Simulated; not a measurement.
## MoRuP: single-point calculation

System: MoRuP (6 atoms in the cell).
Method: DFT PBEsol, scalar-relativistic, plane waves, PAW, no spin polarisation.

The structure was made by swapping elements on the sites of another compound; it need not be a known phase. It belongs to a series of runs on one base structure; here: KZnP type (P6_3/mmc, No. 194). Figures and captions count atoms from 1; the log counts them from 0 in places.

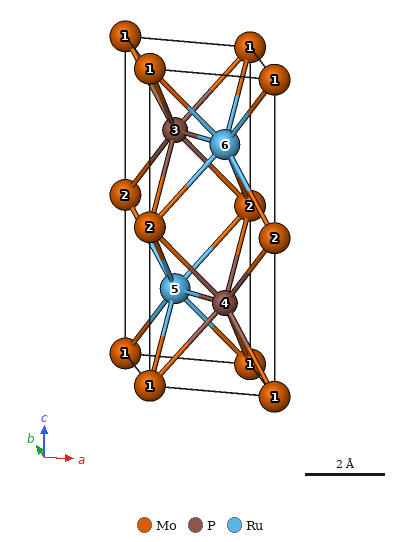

Fig. 1: The structure (ball-and-stick view of the cell of the calculation, seen slightly off an axis; atoms are numbered from 1 in the order of the input). An atom can appear more than once, as a periodic image. Near neighbours in the periodic cell (some may lie outside the picture): Mo has 6 P at 2.86 Å and 6 Ru at 2.86 Å; P has 6 Mo at 2.86 Å and 3 Ru at 1.95 Å; Ru has 6 Mo at 2.86 Å and 3 P at 1.95 Å.

The input
```yaml
crystal:
  lattice:
    - [3.3757312102, 0.0, 0.0]
    - [-1.6878656051, 2.9234689844, 0.0]
    - [0.0, 0.0, 8.3691756994]
  atoms:
    - { symbol: Mo, position: [0.0, 0.0, 0.0] }
    - { symbol: Mo, position: [0.0, 0.0, 0.5] }
    - { symbol: P, position: [0.3333333333, 0.6666666667, 0.75] }
    - { symbol: P, position: [0.6666666667, 0.3333333333, 0.25] }
    - { symbol: Ru, position: [0.3333333333, 0.6666666667, 0.25] }
    - { symbol: Ru, position: [0.6666666667, 0.3333333333, 0.75] }
basis:
  ecutwfc: 420
kpoints:
  mp_grid: { grid: [6, 6, 2] }
hamiltonian:
  xc: pbesol
scf:
  occupations: { method: gaussian, width: 0.1 }
  lower_state_search: "off"
output:
  forces: true
  stress: true
  eigenvalues: true
```

Hardware: 1 thread of Arm Neoverse V2, 24 GiB of memory available, shared host.

Launched with:
```bash
dft run input.yaml --threads 1 --pin off --max-ram 2560MiB --backend cpu --events-out ev --progress --plain --runs-dir out
```

Log
```
Engine: dft, aarch64-unknown-linux-gnu
Pseudopotentials: kind: paw
Pseudopotential: Mo, paw, valence charge 14, recommended cutoff 420 eV (normal), Mo.paw
Pseudopotential: P, paw, valence charge 5, recommended cutoff 420 eV (normal), P.paw
Pseudopotential: Ru, paw, valence charge 16, recommended cutoff 420 eV (normal), Ru.paw
Functional definition: PBEsol
  exchange = pbesol_x
  correlation = pbesol_c
Crystal: 6 atoms, lattice volume = 82.594 Å³
Basis set: ecut = 420 eV, 1623 PW (Γ), exchange–correlation on 48×48×120 points (8 copies of the dense FFT grid, shifted against one another)
Bands: 42, of which v1, the nominal top of the filled ones, is band 35 counted from 1 (34 counted from 0)
Symmetry: 24 space group operations
Space group: P63/mmc (ITA 194), of the structure as read, at distance tolerance 4.4e-5 Å
k-points: 14 of 72
Non-local potential: Mo, projectors of the file, l = 0: 3, l = 1: 2, l = 2: 2, l = 3: 1
Non-local potential: P, projectors of the file, l = 0: 2, l = 1: 2, l = 2: 2
Non-local potential: Ru, projectors of the file, l = 0: 3, l = 1: 2, l = 2: 2, l = 3: 1
PAW form: soft (Blöchl's): semilocal exchange-correlation on the pseudo side does not see the compensation charge
PAW frozen core: Mo, regenerated for the run's functional, and the local potential with it (the file was generated under x = pbe(κ = 0.804, μ = 0.2195149727645171), c = pbe(β = 0.06672455060314922))
PAW frozen core: P, regenerated for the run's functional, and the local potential with it (the file was generated under x = pbe(κ = 0.804, μ = 0.2195149727645171), c = pbe(β = 0.06672455060314922))
PAW frozen core: Ru, regenerated for the run's functional, and the local potential with it (the file was generated under x = pbe(κ = 0.804, μ = 0.2195149727645171), c = pbe(β = 0.06672455060314922))
PAW one-centre angular grid: Mo, 590 points (default); XC on 64 Gauss nodes
PAW one-centre angular grid: P, 110 points (default); XC on 64 Gauss nodes
PAW one-centre angular grid: Ru, 590 points (default); XC on 64 Gauss nodes
Initial density: superposition of atomic densities (neutral atoms: chi_scale 0, normalization atom), corrected by the library's trained network
Initial wavefunctions: pseudopotential atomic-orbital guess
Functional: x = pbesol(κ = 0.804, μ = 0.12345679012345678), c = pbesol(β = 0.046)
SCF iter   1: F=—  HF=-22902.927263 eV  |F-HF|=—  |Δ(HF+E_count)|=         —  Δρ=1.63e-2  dr2=2.46e-1  ethr=1.77e-3  ⟨swp⟩=5.9  Hψ=2246  notcnv=0
preconditioner: auto → Kerker (q_TF=auto, 2.654 Å⁻¹)  [metal: Δε(μ)=0.081 eV  Ē_g=6.454 eV  σ=0.100 eV  W_gap=0.43  n_scr=36 (ndim 8)  ℏωp=25.2 eV  f_vac=0.000  D(μ)=5.24/eV (n_scr^D=50)]
SCF iter   2: F=—  HF=-22902.888580 eV  |F-HF|=—  |Δ(HF+E_count)|=   3.87e-2  Δρ=7.80e-3  dr2=5.09e-2  ethr=3.51e-4  ⟨swp⟩=1.1  Hψ=702  notcnv=0
SCF iter   3: F=—  HF=-22902.880028 eV  |F-HF|=—  |Δ(HF+E_count)|=   8.55e-3  Δρ=1.37e-3  dr2=1.39e-3  ethr=7.28e-5  ⟨swp⟩=2.5  Hψ=911  notcnv=0
SCF iter   4: F=—  HF=-22902.879735 eV  |F-HF|=—  |Δ(HF+E_count)|=   2.93e-4  Δρ=1.96e-4  dr2=3.13e-5  ethr=1.99e-6  ⟨swp⟩=2.0  Hψ=903  notcnv=0
SCF iter   5: F=—  HF=-22902.879737 eV  |F-HF|=—  |Δ(HF+E_count)|=   2.09e-6  Δρ=6.48e-5  dr2=3.40e-6  ethr=4.47e-8  ⟨swp⟩=2.1  Hψ=974  notcnv=0
SCF iter   6: F=—  HF=-22902.879737 eV  |F-HF|=—  |Δ(HF+E_count)|=   6.71e-7  Δρ=1.28e-5  dr2=2.02e-7  ethr=4.86e-9  ⟨swp⟩=2.0  Hψ=808  notcnv=0
SCF iter   7: F=-22902.879737 eV  HF=-22902.879737 eV  |F-HF|=1.83e-8  |Δ(HF+E_count)|=   3.04e-8  Δρ=3.47e-6  dr2=2.29e-8  ethr=1.43e-10  ⟨swp⟩=9.4  Hψ=2293  notcnv=0
SCF 1 converged in 7 iterations: F = -22902.879737 eV  dr2 = 2.29e-8
  greatest PAW one-centre occupation: 0.999 electrons in one spin orbital (limit 2), on the Ru atom at site 5 (counted from 0), in its partial waves of l = 0
SCF converged after 7 iterations
Free energy (F): -22902.879737 eV
Harris-Foulkes:  -22902.879737 eV  (|F-HF|=1.83e-8)
Internal energy: -22902.851023 eV  (E = F + TS)
E sigma→0 (E₀):  -22902.865380 eV
Entropy (-TS):   -0.028713 eV (-4.786 meV/atom)
Fermi energy:    19.357455 eV
--- Per-component energies (eV) ---
  E_band       = -285.689046
  E_kinetic    = 2101.977051
  E_local      = -5167.500384  (includes V_loc(G=0)·N_el)
  E_nonlocal   = 1058.639111
  E_hartree    = 1776.844247
  E_xc         = -880.206767
  E_vxc        = -1074.414185  (∫ρ·V_xc dr)
  E_paw        = -14200.916772  (= ΣΔE_a)
  E_vpaw       = -758.075462  (= ΣTr[D̂ρ^β])
  E_aug_tail   = -0.000259  (compensation charges beyond the density's cutoff)
  E_ewald      = -7592.704632
  E_core_change = 1.017383  (= ΣΔE_core)
  E_smearing   = -0.028713  (= −TS)
  E_closure    = 0.000000  (closes the sum)
  Σ components = -22902.879737   (vs F -22902.879737, Δ=0.00e0)
--- Forces (eV/Å), atoms counted from 1 ---
  atom   1  Mo    -0.00000000    -0.00000000     0.00000000
  atom   2  Mo     0.00000000     0.00000000     0.00000000
  atom   3  P      0.00000000     0.00000000     0.00000000
  atom   4  P      0.00000000    -0.00000000     0.00000000
  atom   5  Ru     0.00000000     0.00000000     0.00000000
  atom   6  Ru     0.00000000    -0.00000000     0.00000000
  max |Σ_I F_I| component: 9.25e-17 eV/Å
--- Stress (GPa, compression-positive) ---
       75.751136       0.000000       0.000000
        0.000000      75.751136       0.000000
        0.000000       0.000000      -7.260768
  P = ⅓ Tr σ = 48.0805 GPa (480.805 kbar)
--- Band table (eV; the first three rows and the last of 14) ---
  k-point 0: bands = ["-53.3551", "-53.3549", "-41.5569", "-41.5562", "-23.9044", "-23.9044", "-23.9040", "-23.9040", "-23.0997", "-23.0891", "-15.6779", "-15.6401", "-15.5412", "-15.5412", "-15.5403", "-15.5403", "5.7058", "6.2353", "11.9846", "11.9846", "12.2637", "12.2637", "12.7474", "14.0370", "15.8994", "15.9365", "15.9365", "17.0870", "17.0870", "17.2847", "18.1564", "18.6119", "18.6119", "18.8799", "18.9935", "18.9935", "20.2256", "20.2256", "20.9622", "20.9622", "24.1783", "24.5061"]
  k-point 1: bands = ["-53.3550", "-53.3550", "-41.5566", "-41.5566", "-23.9042", "-23.9042", "-23.9042", "-23.9042", "-23.0944", "-23.0944", "-15.6590", "-15.6590", "-15.5408", "-15.5408", "-15.5408", "-15.5408", "5.9564", "5.9564", "12.1186", "12.1186", "12.1186", "12.1186", "13.3509", "13.3509", "16.3574", "16.3574", "16.3574", "16.3574", "16.4647", "16.4647", "18.7407", "18.7407", "19.3235", "19.3235", "19.3235", "19.3235", "20.1516", "20.1516", "20.1516", "20.1516", "24.4328", "24.4328"]
  k-point 2: bands = ["-53.3542", "-53.3541", "-41.5529", "-41.5525", "-23.9361", "-23.9347", "-23.9115", "-23.9108", "-23.0946", "-23.0875", "-15.6674", "-15.6389", "-15.5851", "-15.5826", "-15.5523", "-15.5504", "6.2020", "6.6064", "11.9171", "11.9594", "12.4789", "12.7592", "12.7979", "14.4634", "14.5251", "15.9445", "16.4315", "16.6510", "16.8064", "17.3442", "18.5761", "18.6616", "18.9543", "19.0550", "19.4961", "19.5237", "19.8895", "19.9226", "21.0958", "21.5612", "24.2955", "24.5018"]
  k-point 13: bands = ["-53.3510", "-53.3510", "-41.5393", "-41.5393", "-24.0000", "-24.0000", "-23.9788", "-23.9788", "-23.0793", "-23.0793", "-15.6660", "-15.6660", "-15.6554", "-15.6554", "-15.6333", "-15.6333", "8.0872", "8.0872", "12.7585", "12.7585", "13.4369", "13.4369", "14.0017", "14.0017", "15.3935", "15.3935", "16.1001", "16.1001", "16.3898", "16.3898", "17.5466", "17.5466", "18.1955", "18.1955", "19.7853", "19.7853", "20.7915", "20.7915", "20.8509", "20.8509", "22.8968", "22.8968"]
```

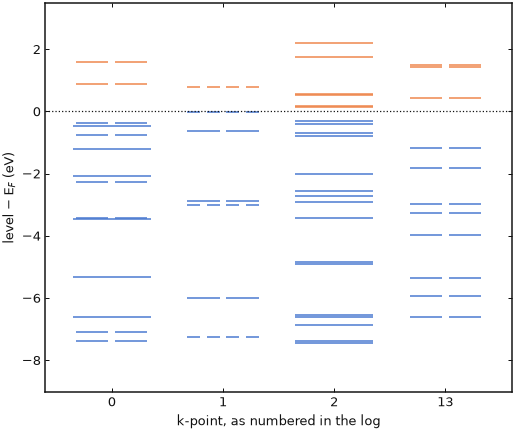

Fig. 2: Kohn–Sham levels near the Fermi level (dotted) at the few k-points that the log prints; levels within 0.02 eV of each other stand side by side. The system is metallic on the full mesh.

Summary

| quantity | value |
| --- | --- |
| outcome | converged |
| space group (tolerance 0.01 Å) | P6₃/mmc (194) |
| electrons treated | 70 |
| free energy | −22902.8797 eV |
| Fermi energy | 19.357 eV |
| gap on the k-point mesh | none (metallic) |
| pressure | 48.08 GPa |
| largest force (length of the vector) | under 0.001 eV/Å |
| wall time | 2.4 s |
| peak memory | 0.36 GiB |
